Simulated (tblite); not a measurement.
# A workflow on Si2NH5Br2 (SMILES N[Si]([SiH3])(Br)Br)

We compute a geometry optimisation (GFN2-xTB), then a geometry optimisation, then a structure relaxation of Si2NH5Br2. The setting varied is the fmax. The job is set up through an ASE script.

The calculation is run with tblite 0.8.0.

5 further runs of the same task are left out: 5 set aside as unsound or not needed.

## Step 1: The system as given

Si2NH5Br2: 10 atoms, total charge 0, spin state singlet. SMILES: `N[Si]([SiH3])(Br)Br`. Geometry: a rough force-field guess. This is one conformer, not always the lowest. The run starts from this shape.

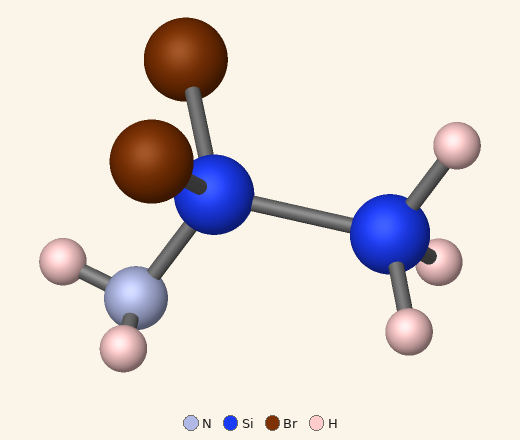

Viewed from a chosen angle; nitrogen light blue, silicon blue, bromine brown, hydrogen pink.

## Step 2: A geometry optimisation at GFN2-xTB (run 4)

xtb_job.py reads:

```python
import json
import numpy as np
from ase import Atoms
from ase.units import Bohr
from tblite.ase import TBLite
from ase.units import Debye
from ase.optimize import LBFGS

system = Atoms(["N", "Si", "Si", "Br", "Br", "H", "H", "H", "H", "H"], positions=Bohr * np.array([
    [0.610193, -0.715261, -3.362957],
    [-1.121175, -0.001701, -0.677467],
    [1.284258, 0.788583, 2.824763],
    [-3.375618, -3.347650, -0.103935],
    [-3.572716, 3.238802, -1.606456],
    [-0.715828, -0.540840, -4.863399],
    [1.210181, -2.439258, -3.318737],
    [3.097639, -1.379689, 3.370893],
    [-0.244909, 1.249298, 5.206195],
    [2.985389, 3.051152, 2.536768],
]))
start = system.get_positions()

system.calc = TBLite(method="GFN2-xTB", verbosity=0)
opt = LBFGS(system, trajectory="opt.traj", logfile="-")
done = opt.run(fmax=0.05, steps=400)
print("converged:", done, "after", opt.nsteps, "steps")
print(f"Potential energy: {system.get_potential_energy():.6f} eV")
print(f"Dipole: {np.linalg.norm(system.get_dipole_moment()) / Debye:.4f} D")
print("Charges:", np.round(system.get_charges(), 4))
print("Final positions (angstrom):")
for a in system:
    print(f"{a.symbol:<2} {a.x:12.6f} {a.y:12.6f} {a.z:12.6f}")
print(f"largest displacement {np.linalg.norm(system.positions - start, axis=1).max():.4f} angstrom")
json.dump(dict(energy=system.get_potential_energy(), forces=system.get_forces().tolist(), dipole=system.get_dipole_moment().tolist(), charges=system.get_charges().tolist(),
               symbols=system.get_chemical_symbols(), start=start.tolist(), final=system.positions.tolist(), success=bool(done)), open("results.json", "w"))
```

On the command line:

```bash
$ python xtb_job.py
```

Output:

```text
Step     Time          Energy          fmax
LBFGS:    0 hh:mm:ss     -467.308241        3.461417
LBFGS:    1 hh:mm:ss     -467.536280        1.163543
LBFGS:    2 hh:mm:ss     -467.631586        0.790758
LBFGS:    3 hh:mm:ss     -467.693573        0.363421
LBFGS:    4 hh:mm:ss     -467.705909        0.310262
LBFGS:    5 hh:mm:ss     -467.741442        0.549117
LBFGS:    6 hh:mm:ss     -467.757605        0.549678
LBFGS:    7 hh:mm:ss     -467.773680        0.321447
LBFGS:    8 hh:mm:ss     -467.783673        0.261511
LBFGS:    9 hh:mm:ss     -467.794564        0.260122
LBFGS:   10 hh:mm:ss     -467.808139        0.423682
LBFGS:   11 hh:mm:ss     -467.820607        0.391667
LBFGS:   12 hh:mm:ss     -467.827407        0.179715
LBFGS:   13 hh:mm:ss     -467.829984        0.110164
LBFGS:   14 hh:mm:ss     -467.831379        0.107641
LBFGS:   15 hh:mm:ss     -467.833124        0.159902
LBFGS:   16 hh:mm:ss     -467.835222        0.177441
LBFGS:   17 hh:mm:ss     -467.836987        0.106753
LBFGS:   18 hh:mm:ss     -467.837884        0.094521
LBFGS:   19 hh:mm:ss     -467.838307        0.078167
LBFGS:   20 hh:mm:ss     -467.838781        0.072113
LBFGS:   21 hh:mm:ss     -467.839397        0.089254
LBFGS:   22 hh:mm:ss     -467.839972        0.093286
LBFGS:   23 hh:mm:ss     -467.840399        0.066005
LBFGS:   24 hh:mm:ss     -467.840687        0.058731
LBFGS:   25 hh:mm:ss     -467.840923        0.058043
LBFGS:   26 hh:mm:ss     -467.841186        0.059495
LBFGS:   27 hh:mm:ss     -467.841537        0.080522
LBFGS:   28 hh:mm:ss     -467.842001        0.082685
LBFGS:   29 hh:mm:ss     -467.842532        0.070245
LBFGS:   30 hh:mm:ss     -467.842974        0.058388
LBFGS:   31 hh:mm:ss     -467.843299        0.044360
converged: True after 31 steps
Potential energy: -467.843299 eV
Dipole: 6.4252 D
Charges: [-0.4087  0.4941  0.4058 -0.2608 -0.2544  0.1787  0.1516 -0.1085 -0.0952
 -0.1026]
Final positions (angstrom):
N      0.214374    -0.387798    -1.741405
Si    -0.622180    -0.066954    -0.282032
Si     0.747139     0.389523     1.519796
Br    -2.077545    -1.739051     0.186069
Br    -1.936569     1.637153    -0.912498
H     -0.197822    -0.197397    -2.641492
H      0.889648    -1.129645    -1.807718
H      1.625346    -0.751416     1.767619
H     -0.089214     0.611346     2.695628
H      1.530123     1.583139     1.219032
largest displacement 0.3795 angstrom
```

It took 0.6 s on 1 thread of AMD EPYC 9R45 (Zen 5), shared host.

The path in brief:

| step | energy from the first frame kept (eV) | largest force (eV/Å) |
| --- | --- | --- |
| 0 | 0.0000 | 3.4614 |
| 2 | -0.3233 | 0.7908 |
| 4 | -0.3977 | 0.3103 |
| 6 | -0.4494 | 0.5497 |
| 8 | -0.4754 | 0.2615 |
| 10 | -0.4999 | 0.4237 |
| 12 | -0.5192 | 0.1797 |
| 14 | -0.5231 | 0.1076 |
| 16 | -0.5270 | 0.1774 |
| 18 | -0.5296 | 0.0945 |
| 20 | -0.5305 | 0.0721 |
| 22 | -0.5317 | 0.0933 |
| 24 | -0.5324 | 0.0587 |
| 26 | -0.5329 | 0.0595 |
| 28 | -0.5338 | 0.0827 |
| 30 | -0.5347 | 0.0584 |
| 31 | -0.5351 | 0.0444 |

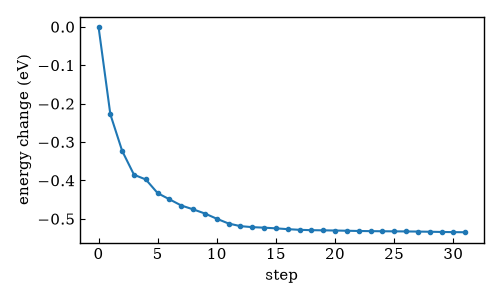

Energy along the run.

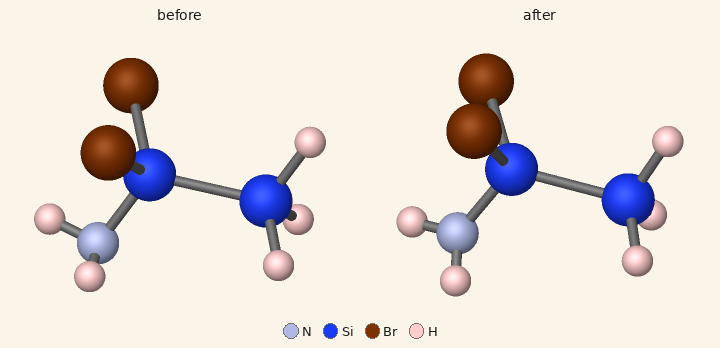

Before and after, at one scale.

After the run. Bond lengths: N1–Si2 1.712 Å, Si2–Si3 2.309 Å, Si2–Br4 2.266 Å, Si2–Br5 2.243 Å, N1–H6 1.008 Å, N1–H7 1.005 Å, Si3–H8 1.461 Å, Si3–H9 1.460 Å, Si3–H10 1.459 Å. Some angles: N1–Si2–Si3 114.4°, N1–Si2–Br4 110.6°, N1–Si2–Br5 100.9°, Si3–Si2–Br4 111.4°, Si3–Si2–Br5 114.6°, Br4–Si2–Br5 104.0°, Si2–N1–H6 121.7°, Si2–N1–H7 121.5°, Si2–Si3–H8 109.5°, Si2–Si3–H9 108.6°.

## Step 3: A geometry optimisation at GFN2-xTB (run 5)

run.py reads:

```python
import json
import numpy as np
from ase import Atoms
from ase.units import Bohr
from tblite.ase import TBLite
from ase.units import Debye
from ase.optimize import LBFGS

molecule = Atoms(["N", "Si", "Si", "Br", "Br", "H", "H", "H", "H", "H"], positions=Bohr * np.array([
    [0.610193, -0.715261, -3.362957],
    [-1.121175, -0.001701, -0.677467],
    [1.284258, 0.788583, 2.824763],
    [-3.375618, -3.347650, -0.103935],
    [-3.572716, 3.238802, -1.606456],
    [-0.715828, -0.540840, -4.863399],
    [1.210181, -2.439258, -3.318737],
    [3.097639, -1.379689, 3.370893],
    [-0.244909, 1.249298, 5.206195],
    [2.985389, 3.051152, 2.536768],
]))
start = molecule.get_positions()

molecule.calc = TBLite(method="GFN2-xTB", multiplicity=1, verbosity=0)
opt = LBFGS(molecule, trajectory="opt.traj", logfile="-")
done = opt.run(fmax=0.02, steps=400)
print("converged:", done, "after", opt.nsteps, "steps")
print(f"E: {molecule.get_potential_energy():.6f} eV")
print(f"Dipole: {np.linalg.norm(molecule.get_dipole_moment()) / Debye:.4f} D")
print("Charges:", np.round(molecule.get_charges(), 4))
print("Final positions (angstrom):")
for a in molecule:
    print(f"{a.symbol:<2} {a.x:12.6f} {a.y:12.6f} {a.z:12.6f}")
print(f"largest displacement {np.linalg.norm(molecule.positions - start, axis=1).max():.4f} angstrom")
json.dump(dict(energy=molecule.get_potential_energy(), forces=molecule.get_forces().tolist(), dipole=molecule.get_dipole_moment().tolist(), charges=molecule.get_charges().tolist(),
               symbols=molecule.get_chemical_symbols(), start=start.tolist(), final=molecule.positions.tolist(), success=bool(done)), open("results.json", "w"))
```

On the command line:

```bash
$ python run.py
```

Output:

```text
Step     Time          Energy          fmax
LBFGS:    0 hh:mm:ss     -467.308241        3.461417
LBFGS:    1 hh:mm:ss     -467.536280        1.163543
LBFGS:    2 hh:mm:ss     -467.631586        0.790758
LBFGS:    3 hh:mm:ss     -467.693573        0.363421
LBFGS:    4 hh:mm:ss     -467.705909        0.310262
LBFGS:    5 hh:mm:ss     -467.741442        0.549117
LBFGS:    6 hh:mm:ss     -467.757605        0.549678
LBFGS:    7 hh:mm:ss     -467.773680        0.321447
LBFGS:    8 hh:mm:ss     -467.783673        0.261511
LBFGS:    9 hh:mm:ss     -467.794564        0.260122
LBFGS:   10 hh:mm:ss     -467.808139        0.423682
LBFGS:   11 hh:mm:ss     -467.820607        0.391667
LBFGS:   12 hh:mm:ss     -467.827407        0.179715
LBFGS:   13 hh:mm:ss     -467.829984        0.110164
LBFGS:   14 hh:mm:ss     -467.831379        0.107641
LBFGS:   15 hh:mm:ss     -467.833124        0.159902
LBFGS:   16 hh:mm:ss     -467.835222        0.177441
LBFGS:   17 hh:mm:ss     -467.836987        0.106753
LBFGS:   18 hh:mm:ss     -467.837884        0.094521
LBFGS:   19 hh:mm:ss     -467.838307        0.078167
LBFGS:   20 hh:mm:ss     -467.838781        0.072113
LBFGS:   21 hh:mm:ss     -467.839397        0.089254
LBFGS:   22 hh:mm:ss     -467.839972        0.093286
LBFGS:   23 hh:mm:ss     -467.840399        0.066005
LBFGS:   24 hh:mm:ss     -467.840687        0.058731
LBFGS:   25 hh:mm:ss     -467.840923        0.058043
LBFGS:   26 hh:mm:ss     -467.841186        0.059495
LBFGS:   27 hh:mm:ss     -467.841537        0.080522
LBFGS:   28 hh:mm:ss     -467.842001        0.082685
LBFGS:   29 hh:mm:ss     -467.842532        0.070245
LBFGS:   30 hh:mm:ss     -467.842974        0.058388
LBFGS:   31 hh:mm:ss     -467.843299        0.044360
LBFGS:   32 hh:mm:ss     -467.843584        0.044111
LBFGS:   33 hh:mm:ss     -467.843852        0.042419
LBFGS:   34 hh:mm:ss     -467.844093        0.045478
LBFGS:   35 hh:mm:ss     -467.844350        0.044731
LBFGS:   36 hh:mm:ss     -467.844697        0.054548
LBFGS:   37 hh:mm:ss     -467.845200        0.066733
LBFGS:   38 hh:mm:ss     -467.845751        0.060932
LBFGS:   39 hh:mm:ss     -467.846083        0.035398
LBFGS:   40 hh:mm:ss     -467.846196        0.017836
converged: True after 40 steps
E: -467.846196 eV
Dipole: 6.4963 D
Charges: [-0.4085  0.4939  0.406  -0.2605 -0.2531  0.1782  0.1513 -0.1096 -0.0945
 -0.1032]
Final positions (angstrom):
N      0.213350    -0.387354    -1.719477
Si    -0.649806    -0.061778    -0.277686
Si     0.741565     0.385900     1.514008
Br    -2.116871    -1.734555     0.160115
Br    -1.969777     1.632936    -0.919560
H     -0.178344    -0.227744    -2.633760
H      0.936182    -1.083834    -1.750799
H      1.621093    -0.765318     1.712804
H     -0.050632     0.621820     2.718290
H      1.536540     1.568827     1.199066
largest displacement 0.3961 angstrom
```

It took 0.62 s on 1 thread of AMD EPYC 9R45 (Zen 5), shared host.

Steps, from the record of the run:

| step | energy from the first frame kept (eV) | largest force (eV/Å) |
| --- | --- | --- |
| 0 | 0.0000 | 3.4614 |
| 2 | -0.3233 | 0.7908 |
| 4 | -0.3977 | 0.3103 |
| 6 | -0.4494 | 0.5497 |
| 8 | -0.4754 | 0.2615 |
| 10 | -0.4999 | 0.4237 |
| 12 | -0.5192 | 0.1797 |
| 14 | -0.5231 | 0.1076 |
| 16 | -0.5270 | 0.1774 |
| 18 | -0.5296 | 0.0945 |
| 20 | -0.5305 | 0.0721 |
| 22 | -0.5317 | 0.0933 |
| 24 | -0.5324 | 0.0587 |
| 26 | -0.5329 | 0.0595 |
| 28 | -0.5338 | 0.0827 |
| 30 | -0.5347 | 0.0584 |
| 32 | -0.5353 | 0.0441 |
| 34 | -0.5359 | 0.0455 |
| 36 | -0.5365 | 0.0545 |
| 38 | -0.5375 | 0.0609 |
| 40 | -0.5380 | 0.0178 |

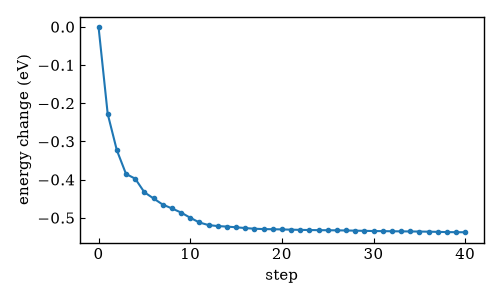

Energy along the run.

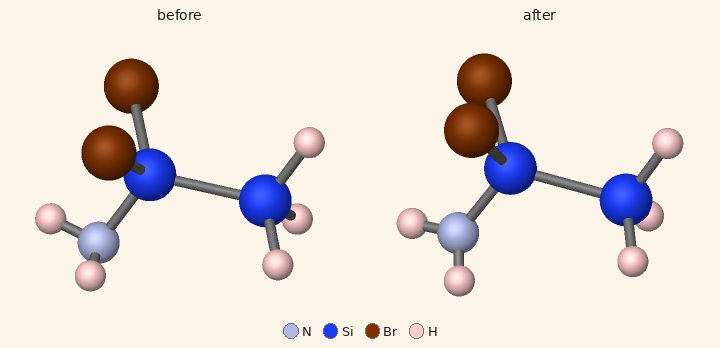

Before and after, at one scale.

After the run. Bond lengths: N1–Si2 1.712 Å, Si2–Si3 2.312 Å, Si2–Br4 2.268 Å, Si2–Br5 2.242 Å, N1–H6 1.007 Å, N1–H7 1.004 Å, Si3–H8 1.462 Å, Si3–H9 1.461 Å, Si3–H10 1.460 Å. Some angles: N1–Si2–Si3 112.7°, N1–Si2–Br4 110.4°, N1–Si2–Br5 101.5°, Si3–Si2–Br4 112.5°, Si3–Si2–Br5 115.5°, Br4–Si2–Br5 103.4°, Si2–N1–H6 122.6°, Si2–N1–H7 121.4°, Si2–Si3–H8 108.4°, Si2–Si3–H9 110.1°.

## Step 4: A geometry optimisation at GFN2-xTB (run 6)

calc.py reads:

```python
# GFN2-xTB geometry optimisation with ASE
import json
import numpy as np
from ase import Atoms
from ase.units import Bohr
from tblite.ase import TBLite
from ase.units import kJ, mol as mol_
from ase.units import Debye
from ase.optimize import LBFGS

system = Atoms(["N", "Si", "Si", "Br", "Br", "H", "H", "H", "H", "H"], positions=Bohr * np.array([
    [0.610193, -0.715261, -3.362957],
    [-1.121175, -0.001701, -0.677467],
    [1.284258, 0.788583, 2.824763],
    [-3.375618, -3.347650, -0.103935],
    [-3.572716, 3.238802, -1.606456],
    [-0.715828, -0.540840, -4.863399],
    [1.210181, -2.439258, -3.318737],
    [3.097639, -1.379689, 3.370893],
    [-0.244909, 1.249298, 5.206195],
    [2.985389, 3.051152, 2.536768],
]))
start = system.get_positions()

system.calc = TBLite(method="GFN2-xTB", verbosity=0)
opt = LBFGS(system, trajectory="opt.traj", logfile="-")
done = opt.run(fmax=0.005, steps=400)
print("converged:", done, "after", opt.nsteps, "steps")
print(f"Energy: {system.get_potential_energy() / (kJ / mol_):.6f} kJ/mol")
print(f"Dipole: {np.linalg.norm(system.get_dipole_moment()) / Debye:.4f} D")
for a, q in zip(system, system.get_charges()):
    print(f"{a.symbol}{a.index + 1} {q:+.4f}")
print("Final positions (angstrom):")
for a in system:
    print(f"{a.symbol:<2} {a.x:12.6f} {a.y:12.6f} {a.z:12.6f}")
print(f"largest displacement {np.linalg.norm(system.positions - start, axis=1).max():.4f} angstrom")
json.dump(dict(energy=system.get_potential_energy(), forces=system.get_forces().tolist(), dipole=system.get_dipole_moment().tolist(), charges=system.get_charges().tolist(),
               symbols=system.get_chemical_symbols(), start=start.tolist(), final=system.positions.tolist(), success=bool(done)), open("results.json", "w"))
```

On the command line:

```bash
$ python calc.py
```

Output:

```text
Step     Time          Energy          fmax
LBFGS:    0 hh:mm:ss     -467.308241        3.461417
LBFGS:    1 hh:mm:ss     -467.536280        1.163543
LBFGS:    2 hh:mm:ss     -467.631586        0.790758
LBFGS:    3 hh:mm:ss     -467.693573        0.363421
LBFGS:    4 hh:mm:ss     -467.705909        0.310262
LBFGS:    5 hh:mm:ss     -467.741442        0.549117
LBFGS:    6 hh:mm:ss     -467.757605        0.549678
LBFGS:    7 hh:mm:ss     -467.773680        0.321447
LBFGS:    8 hh:mm:ss     -467.783673        0.261511
LBFGS:    9 hh:mm:ss     -467.794564        0.260122
LBFGS:   10 hh:mm:ss     -467.808139        0.423682
LBFGS:   11 hh:mm:ss     -467.820607        0.391667
LBFGS:   12 hh:mm:ss     -467.827407        0.179715
LBFGS:   13 hh:mm:ss     -467.829984        0.110164
LBFGS:   14 hh:mm:ss     -467.831379        0.107641
LBFGS:   15 hh:mm:ss     -467.833124        0.159902
LBFGS:   16 hh:mm:ss     -467.835222        0.177441
LBFGS:   17 hh:mm:ss     -467.836987        0.106753
LBFGS:   18 hh:mm:ss     -467.837884        0.094521
LBFGS:   19 hh:mm:ss     -467.838307        0.078167
LBFGS:   20 hh:mm:ss     -467.838781        0.072113
LBFGS:   21 hh:mm:ss     -467.839397        0.089254
LBFGS:   22 hh:mm:ss     -467.839972        0.093286
LBFGS:   23 hh:mm:ss     -467.840399        0.066005
LBFGS:   24 hh:mm:ss     -467.840687        0.058731
LBFGS:   25 hh:mm:ss     -467.840923        0.058043
LBFGS:   26 hh:mm:ss     -467.841186        0.059495
[... 29 lines of this table left out ...]
LBFGS:   56 hh:mm:ss     -467.847094        0.012056
LBFGS:   57 hh:mm:ss     -467.847128        0.019691
LBFGS:   58 hh:mm:ss     -467.847173        0.023035
LBFGS:   59 hh:mm:ss     -467.847213        0.017748
LBFGS:   60 hh:mm:ss     -467.847240        0.010447
LBFGS:   61 hh:mm:ss     -467.847254        0.008038
LBFGS:   62 hh:mm:ss     -467.847263        0.007561
LBFGS:   63 hh:mm:ss     -467.847273        0.008306
LBFGS:   64 hh:mm:ss     -467.847284        0.010876
LBFGS:   65 hh:mm:ss     -467.847295        0.012224
LBFGS:   66 hh:mm:ss     -467.847304        0.008904
LBFGS:   67 hh:mm:ss     -467.847309        0.007990
LBFGS:   68 hh:mm:ss     -467.847311        0.001885
converged: True after 68 steps
Energy: -45140.403503 kJ/mol
Dipole: 6.5534 D
N1 -0.4086
Si2 +0.4937
Si3 +0.4058
Br4 -0.2601
Br5 -0.2515
H6 +0.1776
H7 +0.1512
H8 -0.1102
H9 -0.0950
H10 -0.1029
Final positions (angstrom):
N      0.215303    -0.377760    -1.723820
Si    -0.647523    -0.053267    -0.281214
Si     0.744301     0.384942     1.509891
Br    -2.121452    -1.719098     0.160018
Br    -1.969583     1.644056    -0.912356
H     -0.212802    -0.299150    -2.632758
H      0.976394    -1.033253    -1.739899
H      1.612606    -0.775738     1.702998
H     -0.057556     0.609214     2.709955
H      1.543613     1.568954     1.210184
largest displacement 0.4237 angstrom
```

Wall time 0.8 s (1 thread of AMD EPYC 9R45 (Zen 5), shared host).

The path in brief:

| step | energy from the first frame kept (eV) | largest force (eV/Å) |
| --- | --- | --- |
| 0 | 0.0000 | 3.4614 |
| 3 | -0.3853 | 0.3634 |
| 6 | -0.4494 | 0.5497 |
| 9 | -0.4863 | 0.2601 |
| 12 | -0.5192 | 0.1797 |
| 15 | -0.5249 | 0.1599 |
| 18 | -0.5296 | 0.0945 |
| 21 | -0.5312 | 0.0893 |
| 24 | -0.5324 | 0.0587 |
| 27 | -0.5333 | 0.0805 |
| 30 | -0.5347 | 0.0584 |
| 33 | -0.5356 | 0.0424 |
| 36 | -0.5365 | 0.0545 |
| 39 | -0.5378 | 0.0354 |
| 42 | -0.5380 | 0.0207 |
| 45 | -0.5383 | 0.0191 |
| 48 | -0.5384 | 0.0112 |
| 51 | -0.5386 | 0.0360 |
| 54 | -0.5388 | 0.0117 |
| 57 | -0.5389 | 0.0197 |
| 60 | -0.5390 | 0.0104 |
| 63 | -0.5390 | 0.0083 |
| 66 | -0.5391 | 0.0089 |
| 68 | -0.5391 | 0.0019 |

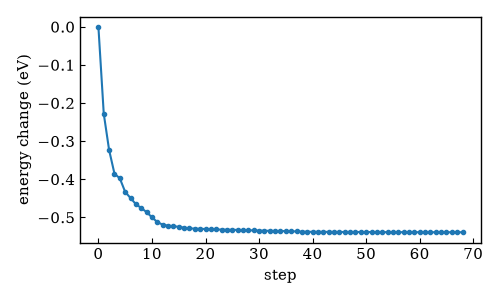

Energy along the run.

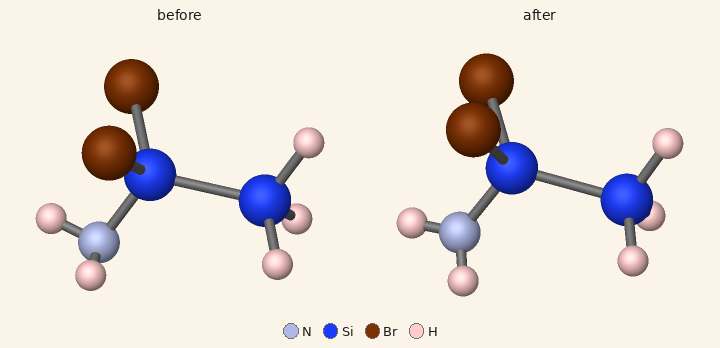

Before and after, at one scale.

After the run. Bond lengths: N1–Si2 1.712 Å, Si2–Si3 2.310 Å, Si2–Br4 2.268 Å, Si2–Br5 2.242 Å, N1–H6 1.008 Å, N1–H7 1.005 Å, Si3–H8 1.462 Å, Si3–H9 1.461 Å, Si3–H10 1.460 Å. Some angles: N1–Si2–Si3 112.7°, N1–Si2–Br4 110.6°, N1–Si2–Br5 101.7°, Si3–Si2–Br4 112.3°, Si3–Si2–Br5 115.5°, Br4–Si2–Br5 103.2°, Si2–N1–H6 122.1°, Si2–N1–H7 121.3°, Si2–Si3–H8 108.0°, Si2–Si3–H9 109.6°.

## Step 5: Results

```
                                quantity         value
run 4, GFN2-xTB: total energy at the end  -17.19292 Eh
          run 4, GFN2-xTB: dipole moment        6.43 D
run 5, GFN2-xTB: total energy at the end  -17.19303 Eh
          run 5, GFN2-xTB: dipole moment        6.50 D
run 6, GFN2-xTB: total energy at the end  -17.19307 Eh
          run 6, GFN2-xTB: dipole moment        6.55 D
```

The optimisation (run 4, GFN2-xTB) took 31 steps and changed the energy by -0.535 eV. Mulliken charges (run 4, GFN2-xTB) run from -0.41 on N1 to +0.49 on Si2. The optimisation (run 5, GFN2-xTB) took 40 steps and changed the energy by -0.538 eV. Mulliken charges (run 5, GFN2-xTB) run from -0.41 on N1 to +0.49 on Si2. The optimisation (run 6, GFN2-xTB) took 68 steps and changed the energy by -0.539 eV.
